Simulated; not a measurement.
## What SnO2 monolayer (2H) distorts into

Aim: this structure of SnO2 monolayer (2H) is to be tested for unstable modes, and one is followed downhill.

Calculated with an electronic-structure code; DFT PBE, scalar-relativistic, plane waves, PAW.

## 1. Starting point

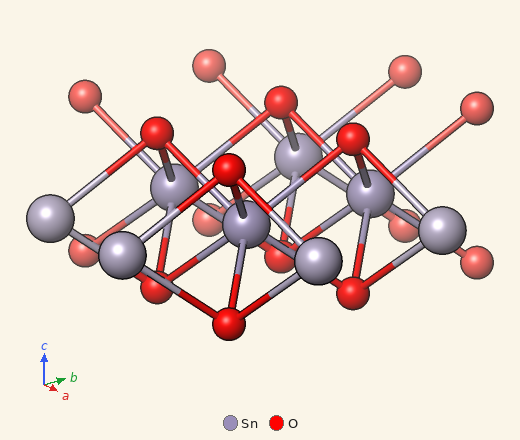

Start, viewed slightly off an axis; tin purple, oxygen red. 2×2×1 cells are drawn. Some periodic images of atoms are drawn too.

The cell holds 3 atoms: 1 Sn and 2 O. Its edges and angles: a = 3.102 Å, b = 3.102 Å, c = 28.700 Å, α = 90.0°, β = 90.0°, γ = 120.0°. Vacuum lies along c.

## 2. The dispersion

The cell comes from relaxations at this level that are not shown. Stability and thermal properties need the whole zone. Linear response on a 6×6×1 q mesh gives force constants as far as a supercell of that size would, and the tensors from the zone-centre run are typed in so that the long-range dipole term is interpolated apart.

input.yaml reads:

```yaml
crystal:
  lattice:
    - [3.1019443762, 0.0, 0.0]
    - [-1.5509721881, 2.6863626309, 0.0]
    - [0.0, 0.0, 28.7]
  atoms:
    - { symbol: Sn, position: [0.3333333333, 0.6666666667, 0.3484320557] }
    - { symbol: O, position: [0.6666666667, 0.3333333333, 0.3913020119] }
    - { symbol: O, position: [0.6666666667, 0.3333333333, 0.3055620995] }
  periodic: [true, true, false]
kpoints:
  mp_grid: { grid: [12, 12, 1] }
hamiltonian:
  xc: pbe
scf:
  occupations: { method: fixed }
output:
  eigenvalues: true
phonons:
  method: dfpt
  qmesh: [6, 6, 1]
  temperatures: { t_max: 1000, t_step: 50 }
  qpath:
    path:
      - [0.0, 0.0, 0.0]
      - [0.5, 0.0, 0.0]
      - [0.33333333, 0.33333333, 0.0]
      - [0.0, 0.0, 0.0]
    npoints: 10
  isolated: true
  non_analytic_term:
    high_frequency_dielectric_tensor: [[1.8303, 0.0, 0.0], [0.0, 1.8303, 0.0], [0.0, 0.0, 1.1202]]
    born_effective_charges:
      - { species: Sn, tensor: [[4.1734, 0.0, 0.0], [0.0, 4.1734, 0.0], [0.0, 0.0, 0.5505]] }
      - { species: O, tensor: [[-2.0867, 0.0, 0.0], [0.0, -2.0867, 0.0], [0.0, 0.0, -0.2752]] }
      - { species: O, tensor: [[-2.0867, 0.0, 0.0], [0.0, -2.0867, 0.0], [0.0, 0.0, -0.2752]] }
    source: "zone-centre run at this cell"
```

The run is started by

```console
> dft run input.yaml --threads 4 --pin off --max-ram 14336MiB --backend cpu --events-out ev --progress --plain --runs-dir out
```

Numbers of over 12 decimals in the logs are rounded to 6 here.

Output:

```text
Warning: phonons: the dynamical matrix that this run interpolates holds no multipole term above the dipole-dipole one, and a site of this crystal is no centre of inversion, so its interpolated transverse optical and acoustic branches and sound speeds can stay off near Gamma, and the density of states and the thermodynamics with them. What a run solves at a wave vector of phonons.qpoints, Gamma apart, where the deck admits one, is free of this, and under fd what a larger phonons.supercell samples
Warning: crystal.symmetry: narrowed to the stabiliser of the run's FFT grids — unitary ops 12 → 6. A phonons.method: dfpt run fills in the rows of the dynamical matrix that it does not solve by its symmetry operations, which is exact only for operations that map its FFT grids onto themselves: filled in by any other, the frequencies could depend on the order in which like atoms are typed, or, by more than the grids' own error, on where the crystal sits among the grids' points. Excluded: 6 operations. The run can therefore solve more perturbations, solve them on more k-points, or both, and cost more. [rest of the remark cut]
Engine: dft, aarch64-unknown-linux-gnu
Pseudopotentials: kind: paw
Pseudopotential: Sn, paw, valence charge 14, recommended cutoff 420 eV (normal), Sn.paw
Pseudopotential: O, paw, valence charge 6, recommended cutoff 420 eV (normal), O.paw
Functional definition: PBE
  parameter kappa = 0.804
  parameter beta = 0.066725
  exchange = pbe_x(kappa = kappa, mu = beta*pi^2/3)
  correlation = pbe_c(beta = beta)
Crystal: 3 atoms, lattice volume = 239.156 Å³
Basis set: ecut = 420 eV, 4631 PW (Γ), exchange–correlation on 48×48×384 points (8 copies of the dense FFT grid, shifted against one another)
Bands: 17, of which v1, the nominal top of the filled ones, is band 13 counted from 1 (12 counted from 0)
Symmetry: 12 space group operations
k-points: 19 of 144 (irreducible under 6 space group operations, time reversal used)
Non-local potential: Sn, projectors of the file, l = 0: 2, l = 1: 2, l = 2: 2, l = 3: 2
Non-local potential: O, projectors of the file, l = 0: 2, l = 1: 2, l = 2: 1
PAW form: soft (Blöchl's): semilocal exchange-correlation on the pseudo side does not see the compensation charge
PAW one-centre angular grid: Sn, 590 points (default); XC on 64 Gauss nodes
PAW one-centre angular grid: O, 110 points (default); XC on 64 Gauss nodes
Initial density: superposition of atomic densities (neutral atoms: chi_scale 0, normalization atom), corrected by the library's trained network
Initial wavefunctions: pseudopotential atomic-orbital guess
Functional: x = pbe(κ = 0.804, μ = 0.219515), c = pbe(β = 0.066725)
SCF iter   1: F=—  HF=-7157.063320 eV  |F-HF|=—  |Δ(HF+E_count)|=         —  Δρ=2.42e-3  dr2=1.04e-2  ethr=1.77e-3  ⟨swp⟩=7.6  Hψ=2064  notcnv=0  defer=37
preconditioner: auto → none  [insulator: Δε(μ)=0.635 eV  Ē_g=18.644 eV  n_scr=16 (ndim 8)  ℏωp=12.2 eV  f_vac=0.812  ε∞_Penn≈1.4]
SCF iter   2: F=—  HF=-7157.060950 eV  |F-HF|=—  |Δ(HF+E_count)|=   2.37e-3  Δρ=1.37e-3  dr2=2.51e-3  ethr=4.01e-5  ⟨swp⟩=4.1  Hψ=1053  notcnv=0  defer=38
SCF iter   3: F=—  HF=-7157.060497 eV  |F-HF|=—  |Δ(HF+E_count)|=   4.53e-4  Δρ=6.09e-4  dr2=6.46e-4  ethr=9.65e-6  ⟨swp⟩=3.8  Hψ=715  notcnv=0  defer=38
SCF iter   4: F=—  HF=-7157.060432 eV  |F-HF|=—  |Δ(HF+E_count)|=   6.52e-5  Δρ=2.42e-4  dr2=8.94e-5  ethr=2.49e-6  ⟨swp⟩=2.8  Hψ=599  notcnv=0  defer=38
SCF iter   5: F=—  HF=-7157.060426 eV  |F-HF|=—  |Δ(HF+E_count)|=   5.84e-6  Δρ=6.27e-5  dr2=6.24e-6  ethr=3.44e-7  ⟨swp⟩=3.4  Hψ=656  notcnv=0  defer=38
SCF iter   6: F=—  HF=-7157.060438 eV  |F-HF|=—  |Δ(HF+E_count)|=   1.19e-5  Δρ=1.38e-5  dr2=3.40e-7  ethr=2.40e-8  ⟨swp⟩=3.4  Hψ=805  notcnv=0  defer=38
SCF iter   7: F=—  HF=-7157.060494 eV  |F-HF|=—  |Δ(HF+E_count)|=   5.55e-5  Δρ=3.56e-6  dr2=2.13e-8  ethr=1.31e-9  ⟨swp⟩=3.1  Hψ=707  notcnv=0  defer=38
SCF iter   8: F=—  HF=-7157.060494 eV  |F-HF|=—  |Δ(HF+E_count)|=   1.42e-7  Δρ=7.43e-7  dr2=8.15e-10  ethr=8.19e-11  ⟨swp⟩=3.4  Hψ=809  notcnv=0  defer=38
SCF iter   9: F=—  HF=-7157.060494 eV  |F-HF|=—  |Δ(HF+E_count)|=  2.72e-10  Δρ=8.29e-8  dr2=1.99e-11  ethr=3.13e-12  ⟨swp⟩=3.1  Hψ=747  notcnv=0  defer=38
SCF iter  10: F=-7157.060494 eV  HF=-7157.060494 eV  |F-HF|=1.82e-11  |Δ(HF+E_count)|=  3.18e-11  Δρ=1.44e-8  dr2=3.27e-13  ethr=1.00e-12  ⟨swp⟩=22.5  Hψ=3482  notcnv=0
SCF 1 converged in 10 iterations: F = -7157.060494 eV  dr2 = 3.27e-13
  greatest PAW one-centre occupation: 0.994 electrons in one spin orbital (limit 2), on the Sn atom at site 0 (counted from 0), in its partial waves of l = 2
NSCF: frozen V_eff on 19 k-points
NSCF: frozen V_eff on 43 k-points
DFPT response loops at q = (0, 0, 0) (fractional): preconditioner auto → none (the input reference at scf.mixing.eps_inf says where Resta's filter doesn't serve); β = 0.50; Broyden in place of MSR1
NSCF: frozen V_eff on 156 k-points
DFPT response loops at q = (0, 0.166667, 0) (fractional): mixed as the last ones told, above
NSCF: frozen V_eff on 156 k-points
DFPT response loops at q = (0, 0.333333, 0) (fractional): mixed as the last ones told, above
NSCF: frozen V_eff on 86 k-points
DFPT response loops at q = (0, -0.5, 0) (fractional): mixed as the last ones told, above
NSCF: frozen V_eff on 288 k-points
DFPT response loops at q = (0.166667, 0.166667, 0) (fractional): mixed as the last ones told, above
NSCF: frozen V_eff on 288 k-points
DFPT response loops at q = (0.166667, 0.333333, 0) (fractional): mixed as the last ones told, above
NSCF: frozen V_eff on 156 k-points
DFPT response loops at q = (0.333333, 0.333333, 0) (fractional): mixed as the last ones told, above
SCF converged after 10 iterations
Free energy (F): -7157.060494 eV
Harris-Foulkes:  -7157.060494 eV  (|F-HF|=1.82e-11)
Internal energy: -7157.060494 eV  (E = F + TS)
E sigma→0 (E₀):  -7157.060494 eV
Fermi energy:    -8.450400 eV
--- Per-component energies (eV) ---
  E_band       = -525.966978
  E_kinetic    = 535.434211
  E_local      = -45915.352953  (includes V_loc(G=0)·N_el)
  E_nonlocal   = 66.036319
  E_hartree    = 22753.951921
  E_xc         = -527.015345
  E_vxc        = -281.025213  (∫ρ·V_xc dr)
  E_paw        = -4460.100876  (= ΣΔE_a)
  E_vpaw       = -438.967893  (= ΣTr[D̂ρ^β])
  E_aug_tail   = 0.004663  (compensation charges beyond the density's cutoff)
  E_ewald      = 20389.981567
  E_smearing   = -0.000000  (= −TS)
  E_closure    = 0.000000  (closes the sum)
  Σ components = -7157.060494   (vs F -7157.060494, Δ=0.00e0)
--- Band table (eV; the first three rows and the last of 19) ---
  k-point 0: bands = [... 9 lower, -9.8227, -9.2633, -9.2633, -9.1250, -7.7997, -2.7628, -0.3454, -0.1089]
  k-point 1: bands = [... 9 lower, -9.9161, -9.5296, -9.2754, -9.0819, -7.3833, -2.4278, -0.2229, 0.0345]
  k-point 2: bands = [... 9 lower, -10.1649, -10.1559, -9.3080, -8.9735, -6.6191, -1.6033, -0.1670, 0.2775]
  k-point 18: bands = [... 9 lower, -11.6904, -11.4618, -10.3736, -8.4504, -3.8004, -3.6228, 1.2359, 1.9027]
--- Phonons (Γ-DFPT): 6 representative perturbations + reference (Σ response iterations 26) ---
  ASR residual: 3.437e-5 → 0.000e0 eV/Å²; symmetrization residual: 3.582e-6 eV/Å²
  The last average, over the group as it would stand without the narrowing to the FFT grids, took up to 4.526e-7 eV/Å² of the zone centre's force constants
  ASR residual per site (eV/Å²): 3.44e-5 1.16e-5 2.36e-5
  Γ frequencies (cm⁻¹): -74.79 -74.79 0.00 0.00 0.00 323.57 323.57 512.87 618.95
--- Phonons (arbitrary-q DFPT): 7 irreducible q on the 6×6×1 mesh ---
  q = [0.0000, 0.0000, 0.0000] (star 1, of the zone-centre solve; hermiticity 2.94e-7, symmetrization 3.80e-12, taken by the last average 1.86e-8): -74.79 -74.79 -0.00 0.00 0.00 323.57 323.57 512.87 618.95
  q = [0.0000, 0.1667, 0.0000] (star 6, 9 solved perturbations on 78 of 144 k-point pairs; hermiticity 3.34e-7, symmetrization 2.31e-11, taken by the last average 1.05e-7): 3.25 73.20 79.53 142.67 200.51 331.27 475.95 478.31 617.86
  q = [0.0000, 0.3333, 0.0000] (star 6, 9 solved perturbations on 78 of 144 k-point pairs; hermiticity 3.58e-7, symmetrization 1.86e-11, taken by the last average 4.78e-8): 35.42 131.19 157.52 255.46 322.56 343.78 430.33 468.05 615.95
  q = [0.0000, -0.5000, 0.0000] (star 3, 9 solved perturbations on 43 of 144 k-point pairs; hermiticity 2.79e-7, symmetrization 1.72e-11, taken by the last average 2.80e-8): 51.55 148.56 183.11 303.61 348.97 364.80 401.64 454.77 614.74
  q = [0.1667, 0.1667, 0.0000] (star 6, 6 solved perturbations in 666 linear systems a pass and spin channel, the states on 144 of 144 k-point pairs; hermiticity 4.79e-7, symmetrization 7.80e-11, taken by the last average 6.31e-8): 22.13 139.05 174.47 217.85 289.72 352.09 442.58 470.61 616.39
  q = [0.1667, 0.3333, 0.0000] (star 12, 9 solved perturbations on 144 of 144 k-point pairs: no pair is spared here; hermiticity 2.95e-7, symmetrization 0.00e0, taken by the last average 5.61e-8): 47.76 180.51 238.95 276.75 344.83 376.29 405.52 450.32 614.50
  q = [0.3333, 0.3333, 0.0000] (star 2, 6 solved perturbations in 327 linear systems a pass and spin channel, the states on 78 of 144 k-point pairs; hermiticity 4.94e-7, symmetrization 6.23e-8, taken by the last average 1.42e-7): 55.09 228.28 263.47 316.57 322.84 392.38 416.22 422.81 613.59
  sum rule: each row above includes the acoustic sum rule's correction from the zone centre's row sums; it moved no ω² by more than (0.63 cm⁻¹)²
  mesh force constants: q→R imaginary residual 4.39e-19; ASR residual 3.437e-5 → 0.000e0 eV/Å²; symmetrization residual 3.197e-14 eV/Å²
  interpolated dispersion: 31 rows × 9 modes
  density of states and harmonic sums: on the 24×24×1 q-mesh, interpolated from the force constants of a 6×6×1 supercell (with the dipole–dipole term of supplied tensors)
  largest difference from the sums on the solved wave vectors: F 2.93e-2 eV, S 3.24e-5 and C_V 3.53e-6 eV/K
  zero-point energy: 0.170725 eV/cell   skipped modes (ω ≤ 0): 17, of them read as no rigid motion or as one in doubt: 14 (1.701e-1 modes/cell left out, lowest -74.79 cm⁻¹)   left out of the sums: 1.95e-2 of the cell's modes: C_V's classical limit lies that fraction below 3 k_B per atom; for a crystal, a wire or a layer, F and S can be off by more, and a phonons.interpolated_qmesh denser along its periods is the remedy for the sampling
```

Elapsed: 8.4 min, on 4 threads of Arm Neoverse V1, shared host; peak memory 1.7 GiB; 33 min of CPU time.

This step gave:

| Quantity | Value |
| --- | --- |
| gap on the k-mesh | 0.6507 eV |
| sum-rule residual before enforcement | 3.44e-5 eV/Å² |
| lowest frequency on the path | -74.79 cm⁻¹ |
| point group | -6m2 |
| highest frequency on the path or at a solved wavevector | 619 cm⁻¹ |
| area per atom | 2.778 Å² |
| highest optical mode at the zone centre (no LO-TO term) | 619.0 cm⁻¹ |
| lowest optical zone-centre mode | -74.79 cm⁻¹ |
| lowest mode on the q mesh (acoustic modes at Γ apart) | -74.79 cm⁻¹ |

Frequencies (cm⁻¹) solved at each irreducible wavevector; negative means imaginary. Frequencies by wavevector, by row:

```
q in reciprocal lattice units  star  mode 1  mode 2  mode 3  mode 4  mode 5  mode 6  mode 7  mode 8  mode 9
                        0 0 0     1   -74.8   -74.8       0       0       0   323.6   323.6   512.9     619
                   0 0.1667 0     6     3.2    73.2    79.5   142.7   200.5   331.3   475.9   478.3   617.9
                   0 0.3333 0     6    35.4   131.2   157.5   255.5   322.6   343.8   430.3   468.1     616
                     0 -0.5 0     3    51.5   148.6   183.1   303.6     349   364.8   401.6   454.8   614.7
              0.1667 0.1667 0     6    22.1   139.1   174.5   217.8   289.7   352.1   442.6   470.6   616.4
              0.1667 0.3333 0    12    47.8   180.5   238.9   276.8   344.8   376.3   405.5   450.3   614.5
              0.3333 0.3333 0     2    55.1   228.3   263.5   316.6   322.8   392.4   416.2   422.8   613.6
```

Interpolated from a 6×6×1 q mesh, with the LO-TO term (at Γ the limit along the path; where Γ stands inside the path, tables give the limit on arrival). The phonon branches at the labelled points (cm⁻¹):

```
point  branch 1  branch 2  branch 3  branch 4  branch 5  branch 6  branch 7  branch 8  branch 9
    Γ       -75       -75         0         0         0       324       324       513       619
    M        52       149       183       304       349       365       402       455       615
    K        55       228       264       317       323       392       416       423       614
    Γ       -75       -75         0         0         0       324       324       513       619
```

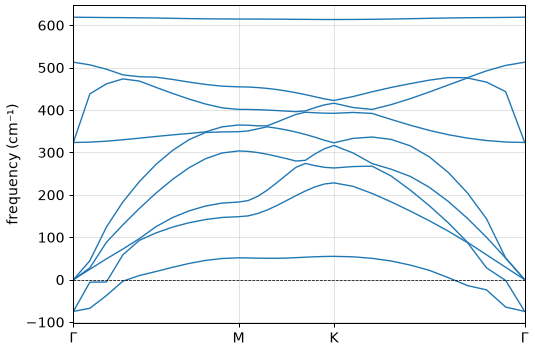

Phonon branches along the path.

Symmetry leaves 7 wavevectors to solve. The lowest mode among them, the acoustic zeros apart, lies at Γ and is imaginary, 74.8i cm⁻¹, so the energy falls along it.

## 3. The mode frozen in, largest atomic shift 0 Å

The mode followed lies at Γ with frequency 74.8i cm⁻¹ and is 2-fold degenerate, the softest among the wavevectors solved. At small amplitude the distorted cell has space group no. 5 by a symmetry search on the positions. The undistorted cell that holds it gives the zero of energy on the same k mesh.

input.yaml, the sections that differ from step 2:

```yaml
scf:
  occupations: { method: gaussian, width: 0.02 }
output:
  forces: true
  stress: true
  eigenvalues: true
# crystal, kpoints, hamiltonian: as in step 2
# phonons: removed
```

Output:

```text
[...]
Crystal: 3 atoms, lattice volume = 239.156 Å³
Basis set: ecut = 420 eV, 4631 PW (Γ), exchange–correlation on 48×48×384 points (8 copies of the dense FFT grid, shifted against one another)
Bands: 17, of which v1, the nominal top of the filled ones, is band 13 counted from 1 (12 counted from 0)
Symmetry: 12 space group operations
[...]
--- Band table (eV; the first three rows and the last of 19) ---
  k-point 0: bands = [... 9 lower, -9.8227, -9.2633, -9.2633, -9.1250, -7.7997, -2.7627, -0.3441, -0.1070]
  k-point 1: bands = [... 9 lower, -9.9160, -9.5296, -9.2754, -9.0818, -7.3833, -2.4278, -0.2216, 0.0364]
  k-point 2: bands = [... 9 lower, -10.1649, -10.1558, -9.3079, -8.9734, -6.6191, -1.6033, -0.1668, 0.2786]
  k-point 18: bands = [... 9 lower, -11.6904, -11.4618, -10.3736, -8.4504, -3.8004, -3.6227, 1.2359, 1.9028]
[key lines of the parts left out:]
SCF converged after 8 iterations
Free energy (F): -7157.060494 eV
Fermi energy:    -8.124810 eV
P = ½ c Tr σ = -0.0003 N/m
```

It took 2.7 s on 4 threads; peak memory 0.47 GiB; 10 s of CPU time.

This step gave:

- energy from the undistorted cell: 0 meV/atom

## 4. The mode frozen in, largest atomic shift 0.08 Å

The atoms are moved along the unstable eigenvector, the largest shift by 0.08 Å, with the cell fixed.

input.yaml, the sections that differ from step 3:

```yaml
crystal:
  lattice:
    - [3.1019443762, 0.0, 0.0]
    - [-1.5509721881, 2.6863626309, 0.0]
    - [0.0, 0.0, 28.7]
  atoms:
    - { symbol: Sn, position: [0.3333333333, 0.6666666667, 0.3484320557] }
    - { symbol: O, position: [0.6924569422, 0.3591236088, 0.3913020119] }
    - { symbol: O, position: [0.6408763912, 0.3075430578, 0.3055620995] }
  periodic: [true, true, false]
# kpoints, hamiltonian, scf, output: as in step 3
```

Output:

```text
[...]
Crystal: 3 atoms, lattice volume = 239.156 Å³
Basis set: ecut = 420 eV, 4631 PW (Γ), exchange–correlation on 48×48×384 points (8 copies of the dense FFT grid, shifted against one another)
Bands: 17, of which v1, the nominal top of the filled ones, is band 13 counted from 1 (12 counted from 0)
Symmetry: 2 space group operations
[...]
k-points: 43 of 144 (time reversal used)
[...]
--- Band table (eV; the first three rows and the last of 43) ---
  k-point 0: bands = [... 9 lower, -9.8271, -9.2723, -9.2642, -9.1096, -7.7636, -2.7674, -0.3416, -0.1107]
  k-point 1: bands = [... 9 lower, -9.9247, -9.5288, -9.2783, -9.0756, -7.3538, -2.4327, -0.2189, 0.0317]
  k-point 2: bands = [... 9 lower, -10.2120, -10.1057, -9.3108, -8.9752, -6.5957, -1.6108, -0.1414, 0.2832]
  k-point 42: bands = [... 9 lower, -11.9272, -11.0731, -9.4631, -8.5231, -4.6397, -4.0093, 0.6671, 2.3561]
[key lines of the parts left out:]
SCF converged after 8 iterations
Free energy (F): -7157.061925 eV
Fermi energy:    -8.115339 eV
P = ½ c Tr σ = 0.3106 N/m
```

Run time: 5.7 s. Hardware: 4 threads; peak memory 0.54 GiB.

Numbers from this step:

| Quantity | Value |
| --- | --- |
| gap on the k-mesh | 0.7039 eV |
| energy from the undistorted cell | -0.477 meV/atom |

The energy, extrapolated to zero smearing, is -0.48 meV/atom against the undistorted cell.

## 5. Energy along the mode, all amplitudes (two of the runs are shown above)

An imaginary frequency means negative curvature, so the energy should fall and then rise again as anharmonic terms take over.

Numbers from this step:

* depth at the lowest point sampled: 0.477 meV/atom
* largest atomic shift at that point: 0.08 Å

Energy from the parent against largest atomic shift:

```
largest atomic shift (Å)  energy from the parent (meV/atom)
                  0.0000                                  0
                  0.0400                             -0.161
                  0.0800                             -0.477
                  0.1400                             -0.102
                  0.2200                               6.48
```

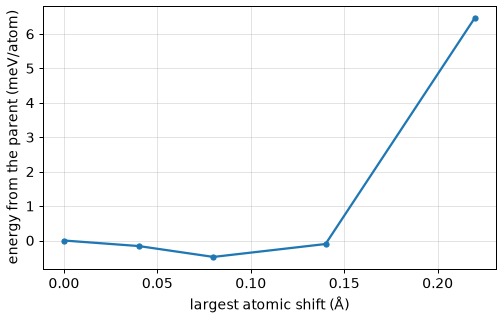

Energy from the parent, plotted against largest atomic shift.

Displacement at unit largest shift by atom:

```
atom   x (Å)   y (Å)  z (Å)   size
 Sn1   0.000   0.000  0.000  0.000
  O2   0.500   0.866  0.000  1.000
  O3  -0.500  -0.866  0.000  1.000
```

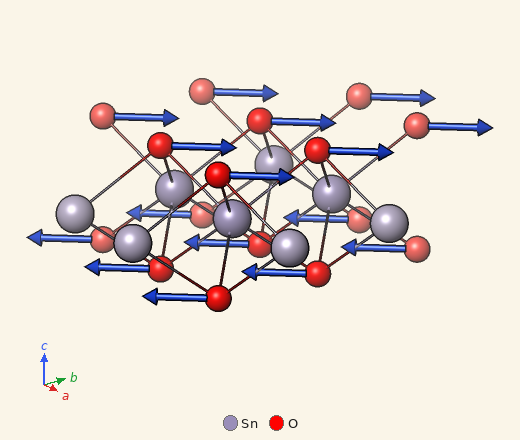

Displacement at unit largest shift as arrows, the longest 1.000 Å. 2×2×1 cells are drawn. Some periodic images of atoms are drawn too.

The lowest of the steps tried is at 0.08 Å, 0.477 meV/atom below the parent; the bottom of the well need not coincide with a step.

(Continued in part 2 of 3.)

[Logs are printed without paths, hosts, clocks, repeated set-up lines and the standing remarks that a program may print on its own settings, such as how far it seeks lower states.]

[Hosts, paths, dates, database ids (printed as entryN), source tags and the programs' standing remarks are cut or masked in the printed files.]
